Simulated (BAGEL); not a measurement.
# CH6PSi− (SMILES [SiH3]C[PH-]): HF/3-21G (density fitting with qzvpp-jkfit)

What is the vertical ionisation energy of CH6PSi− at HF/3-21G (density fitting with qzvpp-jkfit)? 

The calculation is run with BAGEL 1.2.2.

**1. The structure to begin with**

CH6PSi−: 9 atoms, total charge -1, spin state singlet. SMILES: `[SiH3]C[PH-]`. The shape is that of a GFN2-xTB optimisation. This is one conformer, not always the lowest.

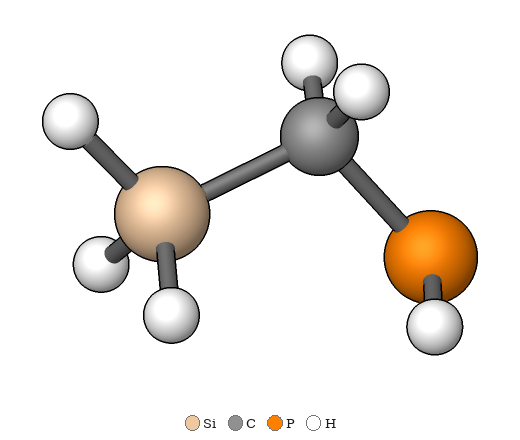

The structure, seen from a chosen angle (silicon light orange, carbon grey, phosphorus orange, hydrogen white).

**2. A single-point energy at HF/3-21G (density fitting with qzvpp-jkfit)**

hf.json

```json
{ "bagel" : [

{
  "title" : "molecule",
  "basis" : "3-21g",
  "df_basis" : "qzvpp-jkfit",
  "angstrom" : true,
  "geometry" : [
    { "atom" : "Si", "xyz" : [      -0.853540,       0.242740,      -0.615860 ] },
    { "atom" : "C", "xyz" : [       0.898270,      -0.137970,      -0.049350 ] },
    { "atom" : "P", "xyz" : [       0.828870,      -1.136870,       1.529700 ] },
    { "atom" : "H", "xyz" : [      -1.624840,      -0.963790,      -0.923120 ] },
    { "atom" : "H", "xyz" : [      -0.849130,       1.052440,      -1.867700 ] },
    { "atom" : "H", "xyz" : [      -1.597930,       1.064120,       0.349380 ] },
    { "atom" : "H", "xyz" : [       1.417680,      -0.764720,      -0.778630 ] },
    { "atom" : "H", "xyz" : [       1.502470,       0.760760,       0.100680 ] },
    { "atom" : "H", "xyz" : [       0.278150,      -0.116710,       2.254910 ] }
  ]
},

{ "title" : "hf", "charge" : -1 },

{ "title" : "print", "file" : "orbitals.molden", "orbitals" : true }

]}
```

Launch:

```console
BAGEL_NUM_THREADS=1 BAGEL hf.json > hf.out
```

Standard output:

```text
* using 1 threads per process

  ===============================================================
  ===============================================================

  *** Geometry ***

  { "atom" : "Si", "xyz" : [     -1.612957,      0.458712,     -1.163807 ] },
  { "atom" : "C", "xyz" : [      1.697484,     -0.260726,     -0.093258 ] },
  { "atom" : "P", "xyz" : [      1.566337,     -2.148373,      2.890714 ] },
  { "atom" : "H", "xyz" : [     -3.070503,     -1.821299,     -1.744444 ] },
  { "atom" : "H", "xyz" : [     -1.604623,      1.988823,     -3.529441 ] },
  { "atom" : "H", "xyz" : [     -3.019650,      2.010895,      0.660233 ] },
  { "atom" : "H", "xyz" : [      2.679027,     -1.445111,     -1.471397 ] },
  { "atom" : "H", "xyz" : [      2.839257,      1.437628,      0.190258 ] },
  { "atom" : "H", "xyz" : [      0.525627,     -0.220550,      4.261162 ] },

  Number of auxiliary basis functions:      439

  Since a DF basis is specified, we compute 2- and 3-index integrals:
    o Being stored without compression. Storage requirement is 0.008 GB

  Number of basis functions:       47
  Number of electrons      :       41

    * METHOD: MOLECULE                             0.11

  *** RHF ***

  === Nuclear Repulsion ===
   140.8355910715

      * DIIS with orbital gradients will be used.

  === RHF iteration (3-21g) ===
      0       -667.41136735          0.01561392           0.02
      1       -667.47668870          0.00501856           0.02
      2       -667.48413483          0.00155323           0.02
      3       -667.48476231          0.00029245           0.02
      4       -667.48480667          0.00008568           0.02
      5       -667.48481310          0.00001702           0.02
      6       -667.48481337          0.00000386           0.02
      7       -667.48481339          0.00000096           0.02
      8       -667.48481339          0.00000027           0.02
      9       -667.48481339          0.00000010           0.02
     10       -667.48481339          0.00000004           0.02
     11       -667.48481339          0.00000002           0.02
     12       -667.48481339          0.00000000           0.02
    * SCF iteration converged.

    * Permanent dipole moment:
           (    0.705010,    -1.179103,     1.540603) a.u.

    * METHOD: HF                                   0.34

    * METHOD: PRINT                                0.00

  ===============================================================
```

Wall time 0.58 s (1 thread of Arm Neoverse V2, shared host).

**3. Doublet neutral CH6PSi, same level**

input.json

```json
{ "bagel": [

{
  "title": "molecule",
  "basis": "3-21g",
  "df_basis": "qzvpp-jkfit",
  "angstrom": true,
  "geometry": [
    { "atom": "Si", "xyz": [   -0.853540,    0.242740,   -0.615860 ] },
    { "atom": "C", "xyz": [    0.898270,   -0.137970,   -0.049350 ] },
    { "atom": "P", "xyz": [    0.828870,   -1.136870,    1.529700 ] },
    { "atom": "H", "xyz": [   -1.624840,   -0.963790,   -0.923120 ] },
    { "atom": "H", "xyz": [   -0.849130,    1.052440,   -1.867700 ] },
    { "atom": "H", "xyz": [   -1.597930,    1.064120,    0.349380 ] },
    { "atom": "H", "xyz": [    1.417680,   -0.764720,   -0.778630 ] },
    { "atom": "H", "xyz": [    1.502470,    0.760760,    0.100680 ] },
    { "atom": "H", "xyz": [    0.278150,   -0.116710,    2.254910 ] }
  ]
},
{ "title": "uhf", "nopen": 1 },
{ "title": "print", "file": "orbitals.molden", "orbitals": true }

]}
```

Launch:

```console
BAGEL_NUM_THREADS=1 BAGEL input.json > input.out
```

Standard output:

```text
* using 1 threads per process

  ===============================================================
  ===============================================================

  *** Geometry ***

  { "atom" : "Si", "xyz" : [     -1.612957,      0.458712,     -1.163807 ] },
  { "atom" : "C", "xyz" : [      1.697484,     -0.260726,     -0.093258 ] },
  { "atom" : "P", "xyz" : [      1.566337,     -2.148373,      2.890714 ] },
  { "atom" : "H", "xyz" : [     -3.070503,     -1.821299,     -1.744444 ] },
  { "atom" : "H", "xyz" : [     -1.604623,      1.988823,     -3.529441 ] },
  { "atom" : "H", "xyz" : [     -3.019650,      2.010895,      0.660233 ] },
  { "atom" : "H", "xyz" : [      2.679027,     -1.445111,     -1.471397 ] },
  { "atom" : "H", "xyz" : [      2.839257,      1.437628,      0.190258 ] },
  { "atom" : "H", "xyz" : [      0.525627,     -0.220550,      4.261162 ] },

  Number of auxiliary basis functions:      439

  Since a DF basis is specified, we compute 2- and 3-index integrals:
    o Being stored without compression. Storage requirement is 0.008 GB

  Number of basis functions:       47
  Number of electrons      :       41

    * METHOD: MOLECULE                             0.11

  *** Open-shell HF ***

  === Nuclear Repulsion ===
   140.8355910715

      * DIIS with orbital gradients will be used.

  === UHF iteration (3-21g) ===
      0       -667.44994879          0.02391532           0.04
      1       -667.49116525          0.00683319           0.04
      2       -667.49531498          0.00338804           0.04
      3       -667.49606778          0.00084029           0.04
      4       -667.49629481          0.00018985           0.04
      5       -667.49632947          0.00006660           0.04
      6       -667.49633882          0.00003539           0.04
      7       -667.49634258          0.00002122           0.04
      8       -667.49634431          0.00000575           0.04
      9       -667.49634434          0.00000232           0.04
     10       -667.49634435          0.00000115           0.04
     11       -667.49634436          0.00000039           0.04
     12       -667.49634436          0.00000011           0.04
     13       -667.49634436          0.00000005           0.04
     14       -667.49634436          0.00000003           0.04
     15       -667.49634436          0.00000002           0.04
     16       -667.49634436          0.00000001           0.04
    * SCF iteration converged.

    * S^2 (UHF) is 0.7576

    * Permanent dipole moment:
           (   -0.147071,    -0.371410,     0.117214) a.u.

    * METHOD: UHF                                  0.78

    * METHOD: PRINT                                0.00

  ===============================================================
```

Wall time 1 s (1 thread of Arm Neoverse V2, shared host).

**4. What came out**

At HF/3-21G (density fitting with qzvpp-jkfit):

| quantity | value |
| --- | --- |
| singlet CH6PSi−: total energy | -667.48481 Eh |
| singlet CH6PSi−: HOMO energy | -0.68 eV |
| singlet CH6PSi−: LUMO energy | 9.04 eV |
| singlet CH6PSi−: HOMO–LUMO gap (to an unbound level, set by the basis) | 9.72 eV |
| doublet neutral CH6PSi: total energy | -667.49634 Eh |
| doublet neutral CH6PSi: dipole moment | 1.06 D |
| doublet neutral CH6PSi: ⟨S²⟩ | 0.758 |
| vertical detachment energy (to the doublet neutral) | -0.314 eV |

In words: The species is unbound against losing an electron at this level, by 0.31 eV (−30.3 kJ/mol); missing correlation or diffuse functions can give that sign where the real anion is bound.
